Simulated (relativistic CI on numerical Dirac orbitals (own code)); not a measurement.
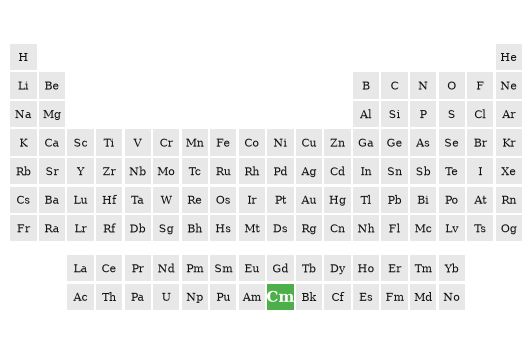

Figure 1. The place of curium in the periodic table.

# Run report: Cm⁺, relativistic CI calculation

Cm⁺. Level asked for: Dirac-Coulomb-Breit CI, KLI orbitals optimised for each configuration, model QED (radiative potential, 1s self-energy scaled to tabulated hydrogen-like ionisation energies), numerical settings as typed (relativistic CI on numerical Dirac orbitals, in-house).

**Input**
```
atom Cm  Z=96  charge=1  electrons=95
nucleus A=247  rms_radius_fm=5.8153
hamiltonian dirac-coulomb  breit=on  qed=on  c_scale=1
orbitals kli  potential=per-configuration
slater_scale 1
correlation none
mixing on
grid step=0.0125 r_max=161.8
scf mixing=0.4 start=green max_iterations=2 tolerance=2e-08 node_fill=0.05
configurations
  [Rn] 5f7 7s2
end
```

Hardware: 1 CPU thread, shared host.

Launched within a batch (the task file carries these settings):
```bash
python <driver script> task.json out
```

The program writes its results to a structured record and prints no log; tables and figures of this report are taken from that record.

**Outcome**

```tsv
quantity	value
outcome	not converged
```

**What went wrong**

This input holds a deliberate fault: iterations. The run did not meet its convergence test, so its last values are not results. Limits: SCF of 1s2 2s2 2p6 3s2 3p6 3d10 4s2 4p6 4d10 4f14 5s2 5p6 5d10 5f7 6s2 6p6 7s2 did not converge.
